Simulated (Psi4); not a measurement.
# CH4AlN (SMILES C#[N+][AlH3-]) at wB97M-V/6-31G(d) (spherical functions, ints tolerance 1e-10, sweep point 5)

Aim: the vertical electron affinity of CH4AlN at wB97M-V/6-31G* (spherical functions, ints tolerance 1e-10, sweep point 5), from 2 runs. 

The calculation is run with Psi4 1.11.

4 further runs of the same task are left out: 4 set aside as unsound or not needed.

## (1) The system as given

CH4AlN has 7 atoms, charge 0, and is taken as a singlet. As SMILES, `C#[N+][AlH3-]`. The shape comes from GFN2-xTB, which is rough for such elements, and wasn't checked as a minimum.

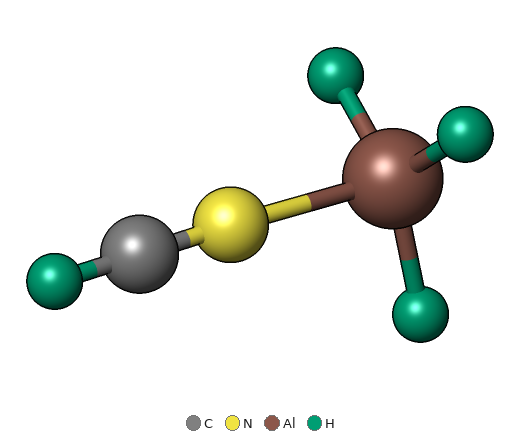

The structure, seen from a chosen angle (carbon grey, nitrogen yellow, aluminium brown, hydrogen teal).

## (2) A single-point energy at wB97M-V/6-31G(d) (spherical functions, ints tolerance 1e-10, sweep point 5)

ch4aln.inp

```
memory 1600 mb

molecule geom {
  0 1
  C     -0.725960    -1.719500     0.228770
  N     -0.304390    -0.672260     0.076330
  Al     0.484780     1.150880    -0.155310
  H     -1.120610    -2.692910     0.372220
  H     -0.078600     1.420840    -1.589300
  H     -0.233890     1.806040     1.070950
  H      1.978670     0.706910    -0.003660
  symmetry c1
}

set globals {
  basis                6-31G*
  reference            rks
  puream               true
  scf_type             direct
  dft_radial_points    99
  dft_spherical_points 590
  ints_tolerance       1e-10
  maxiter              60
}

energy_value, wavefunction = energy('wb97m-v', return_wfn=True)
```

Launch:

```console
psi4 -i ch4aln.inp -o ch4aln.out -n 1
```

ch4aln.out:

```text
[...]
  Running in c1 symmetry.
[...]
  Nuclear repulsion =   83.929207868011247
[...]
  Multiplicity = 1
[...]
  Nalpha       = 15
  Nbeta        = 15
[...]
    Number of basis functions: 54
[...]
   @DF-RKS iter   1:  -337.46632749121329   -9.32614e-01   8.03751e-03 ADIIS/DIIS
[...]
   @RKS iter   9:  -337.56248232628639   -2.14546e-08   6.73539e-07 DIIS
[...]
    Orbital Energies [Eh]
    ---------------------
    Doubly Occupied:
       1A    -56.245771     2A    -14.619993     3A    -10.484809
       4A     -4.235319     5A     -2.751795     6A     -2.745795
       7A     -2.745793     8A     -1.126765     9A     -0.780576
      10A     -0.649063    11A     -0.542290    12A     -0.542275
      13A     -0.450430    14A     -0.352757    15A     -0.352668
[...]
  @RKS Final Energy:  -337.56248232628639
   => Energetics <=
    Nuclear Repulsion Energy =             83.9292078680112468
    One-Electron Energy =                -630.8923401943131921
    Two-Electron Energy =                 233.0411782338939872
    DFT Exchange-Correlation Energy =     -23.7643205287573238
    Empirical Dispersion Energy =           0.0000000000000000
    VV10 Nonlocal Energy =                  0.1237922948789084
    Total Energy =                       -337.5624823262863856
[...]
 Multipole Moments:
 ------------------------------------------------------------------------------------
     Multipole            Electronic (a.u.)      Nuclear  (a.u.)        Total (a.u.)
 ------------------------------------------------------------------------------------
 L = 1.  Multiply by 2.5417464519 to convert [e a0] to [Debye]
 Dipole X            :         -1.0117017            0.0303027           -0.9813990
 Dipole Y            :         -2.3308385           -0.0136428           -2.3444814
 Dipole Z            :          0.2877861            0.0294718            0.3172580
 Magnitude           :                                                    2.5613257
[...]
```

Run time: 64 s. Hardware: 1 thread of Intel Xeon Platinum 8488C (Sapphire Rapids), shared host; peak memory 0.92 GiB.

## (3) The doublet anion

job.dat

```
memory 1.6 GB

molecule system {
  -1 2
  C     -0.725960    -1.719500     0.228770
  N     -0.304390    -0.672260     0.076330
  Al     0.484780     1.150880    -0.155310
  H     -1.120610    -2.692910     0.372220
  H     -0.078600     1.420840    -1.589300
  H     -0.233890     1.806040     1.070950
  H      1.978670     0.706910    -0.003660
  units angstrom
  symmetry c1
}

set reference uks
set puream true
set scf_type direct
set dft_radial_points 99
set dft_spherical_points 590
set ints_tolerance 1e-10
set maxiter 150

result = energy('wb97m-v/6-31G*')
```

Launch:

```console
psi4 -n 1 job.dat job.out
```

job.out:

```text
[...]
  Running in c1 symmetry.
[...]
  Nuclear repulsion =   83.929207868011247
[...]
  Multiplicity = 2
[...]
  Nalpha       = 16
  Nbeta        = 15
[...]
    Number of basis functions: 54
[...]
   @DF-UKS iter   1:  -337.32881634995027   -7.95103e-01   1.04724e-02 ADIIS/DIIS
[...]
   @UKS iter  15:  -337.50104419429852   -3.67226e-09   7.06222e-07 DIIS
[...]
   @S^2 Observed:                7.516306758E-01
[...]
    Orbital Energies [Eh]
    ---------------------
    Alpha Occupied:
       1A    -56.059804     2A    -14.274849     3A    -10.135586
       4A     -4.046635     5A     -2.560951     6A     -2.558611
       7A     -2.558258     8A     -0.802778     9A     -0.480493
      10A     -0.370814    11A     -0.254008    12A     -0.252844
      13A     -0.239152    14A     -0.176851    15A     -0.175284
      16A      0.075137
    Alpha Virtual:
      17A      0.243952    18A      0.301251    19A      0.305634
      20A      0.338354    21A      0.350076    22A      0.376015
      23A      0.430020    24A      0.500169    25A      0.501912
[...]
  @UKS Final Energy:  -337.50104419429852
   => Energetics <=
    Nuclear Repulsion Energy =             83.9292078680112468
    One-Electron Energy =                -638.2513605607382488
    Two-Electron Energy =                 240.6193454628497648
    DFT Exchange-Correlation Energy =     -23.9246801316429476
    Empirical Dispersion Energy =           0.0000000000000000
    VV10 Nonlocal Energy =                  0.1264431672217389
    Total Energy =                       -337.5010441942985153
[...]
 Multipole Moments:
 ------------------------------------------------------------------------------------
     Multipole            Electronic (a.u.)      Nuclear  (a.u.)        Total (a.u.)
 ------------------------------------------------------------------------------------
 L = 1.  Multiply by 2.5417464519 to convert [e a0] to [Debye]
 Dipole X            :         -0.2603732            0.0303027           -0.2300705
 Dipole Y            :         -0.5517263           -0.0136428           -0.5653691
 Dipole Z            :          0.0615325            0.0294718            0.0910044
 Magnitude           :                                                    0.6171357
[...]
```

Wall time 2.1 min (1 thread of Intel Xeon Platinum 8488C (Sapphire Rapids), shared host); peak memory 0.93 GiB.

## (4) Results

Level: wB97M-V/6-31G* (spherical functions, ints tolerance 1e-10, sweep point 5).

| quantity | value |
| --- | --- |
| singlet CH4AlN: total energy | -337.56248 Eh |
| singlet CH4AlN: dipole moment | 6.51 D |
| singlet CH4AlN: HOMO energy | -9.60 eV |
| singlet CH4AlN: LUMO energy | 1.30 eV |
| singlet CH4AlN: HOMO–LUMO gap | 10.90 eV |
| doublet anion: total energy | -337.50104 Eh |
| doublet anion: HOMO energy (highest over α and β) | 2.04 eV |
| doublet anion: LUMO energy (lowest over α and β) | 6.64 eV |
| doublet anion: ⟨S²⟩ | 0.752 |
| vertical electron affinity (to the doublet anion) | -1.672 eV |

The anion lies 1.67 eV (161 kJ/mol) above the neutral: the electron isn't bound at this level, and such a value depends on the basis. Without diffuse functions anions come out too high. The HOMO (doublet anion) lies at positive energy, 2.04 eV; only total energies tell whether the electron is bound.
